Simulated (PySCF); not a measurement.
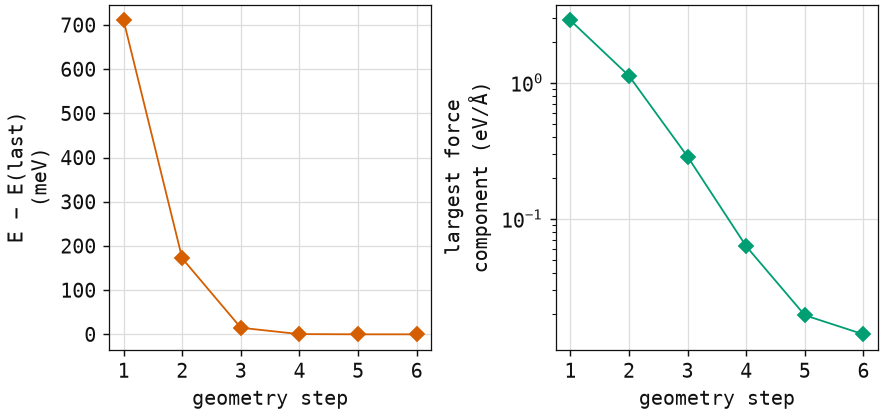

History of a geometry optimisation. The start has point group D3h, which is kept. A held symmetry can leave a saddle point.

System: RuH5- molecule (charge −1), multiplicity 5.
Method: UKS-based PBE0, Ru def2-TZVPD with ECP28, H def2-TZVPD; non-relativistic Hamiltonian with scalar-relativistic core potentials; density fitting in PySCF 2.14.0.

How did the optimisation end?

Answer. The optimisation met its thresholds at geometry 6, counting the start as the first. The energy fell by about 710 meV from the first step to the last. The largest force component goes from about 2.9 eV/Å at the start to 0.014 eV/Å at the end.

Cost: the PySCF run behind this (6 atoms in its input) took 7.4 s of wall time on 4 threads (processor not recorded).
